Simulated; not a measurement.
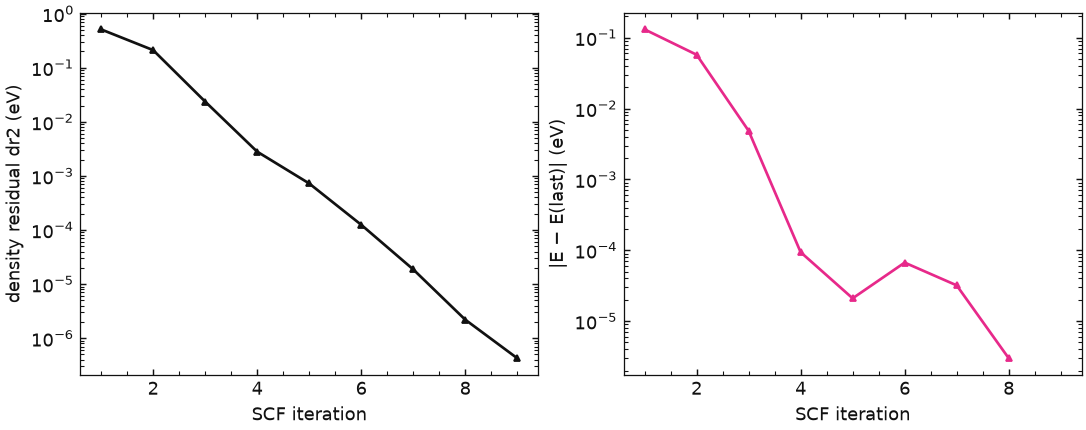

The plot shows the SCF iterations of a calculation: density residual dr2, distance of the Harris–Foulkes energy from its last value.

As2Se3 (5 atoms in the cell), run with an electronic-structure code.

```
crystal:
  lattice:
    - [4.9953305948, 0.0, 0.0]
    - [0.0, 4.9953305948, 0.0]
    - [0.0, 0.0, 4.9953305948]
  atoms:
    - { symbol: As, position: [0.0, 0.0, 0.0] }
    - { symbol: As, position: [0.5, 0.5, 0.5] }
    - { symbol: Se, position: [0.0, 0.5, 0.5] }
    - { symbol: Se, position: [0.5, 0.0, 0.5] }
    - { symbol: Se, position: [0.5, 0.5, 0.0] }
basis:
  ecutwfc: 420
kpoints:
  mp_grid: { grid: [8, 8, 8] }
hamiltonian:
  xc: pbe
  pseudopotentials: { kind: paw_fr }
scf:
  occupations: { method: gaussian, width: 0.1 }
output:
  forces: true
  eigenvalues: true
  stress: true
magnetization:
  noncollinear: true
  spin_orbit: true
```

Command:
```bash
dft run input.yaml --threads 1 --pin off --max-ram 2560MiB --backend cpu --events-out ev --progress --plain --runs-dir out
```

**Was self-consistency reached?**

It did not finish: the time limit cut it off after 9 iterations. The residual is still falling at the last step (down to 4 × 10⁻⁷). From the first spectrum the program read the system as a metal and chose the Kerker preconditioner.

**What is the residual at the start and at the end?**

It starts near 0.5 and ends near 4 × 10⁻⁷ eV.

Cost: the run behind this (5 atoms in its input) was stopped at its time limit after 2.1 min of wall time on one thread of Arm Neoverse N1, with a peak memory of 0.93 GiB. The host was shared, so the time is rough. The program was a development build.
